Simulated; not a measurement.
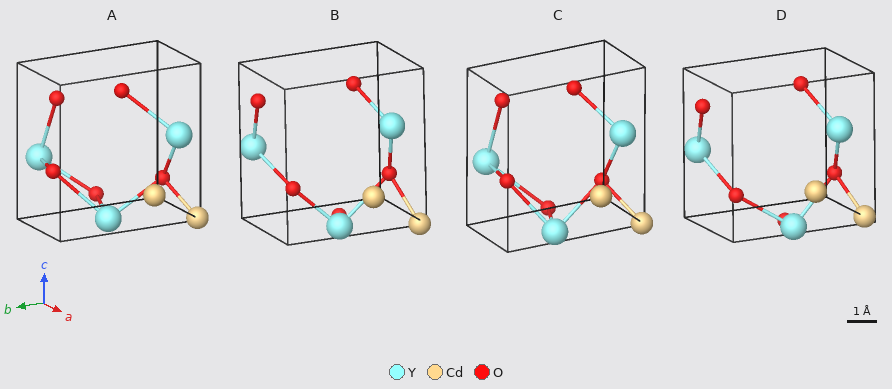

4 geometries from one relaxation of a crystal of Y2CdO4 (built on the K2PdCl4-123 type type), in shuffled order. The picture is a ball-and-stick view of the cell of the calculation, reduced to other axes, seen from a free direction. Lengths and directions refer to the drawn axes.

Case: shaken.

These are results of DFT, PBEsol, plane waves, PAW, not measurements. Set-up: plane-wave cutoff 420 eV; k-point mesh 4 × 4 × 6; occupations fermi dirac; smearing width 0.05 eV; no spin polarisation; cell and atoms relaxed; force threshold 0.01 eV/Å; at most 120 steps.

**Put them in the order of the run, from the start to the converged end.**

A, C, B, D. They are steps 0, 3, 7, 16, at +516 meV per atom, +283 meV per atom, +53.0 meV per atom relative to the last. The largest move relative to the cell is that of an O atom, 1.15 Å along [3 0 −1]. Largest moves by element: O 1.15 Å, Y 0.86 Å, Cd 0.64 Å. The volume changes by +6.8 %, with a 3.045 → 3.380 Å (+11.0 %), b 5.627 → 5.668 Å (+0.7 %), c 5.657 → 5.405 Å (−4.4 %), α 89.2° → 88.2°, γ 88.7° → 90.0°. Some distances before and after: O–Y 2.361 → 4.166 Å, O–Y 2.449 → 4.120 Å, O–Y 2.674 → 4.166 Å, Cd–O 3.676 → 2.413 Å. New near contacts form, among them: Cd–O (3.55 → 2.41 Å), Cd–O (3.68 → 2.41 Å). Near contacts open, among them: O–Y (2.36 → 4.17 Å), O–Y (2.45 → 4.12 Å), O–Y (2.67 → 4.17 Å), O–Y (2.86 → 4.12 Å). Among the angles between lasting bonds that change: O–Cd–O 171.8° → 91.1°, O–Y–O 106.0° → 180.0°, O–Y–O 112.7° → 180.0°. The space group (tolerance 0.01 Å) goes from P1 (No. 1) to P2/m (No. 10). After 14 accepted moves (16 points after the start) the energy has fallen by 516 meV per atom. Largest force component: 3.1 eV/Å at the start, 0.0037 eV/Å at the end. The pressure goes from −1.54 to 0.00 GPa. At 2 points the geometry stayed and the basis and grid were re-selected for the new cell (energy shift of 9.8 meV per atom at most each time). Cost: 52 s on 4 threads of Intel(R) Xeon(R) Platinum 8488C (Sapphire Rapids) (shared host), peak memory 0.57 GiB.
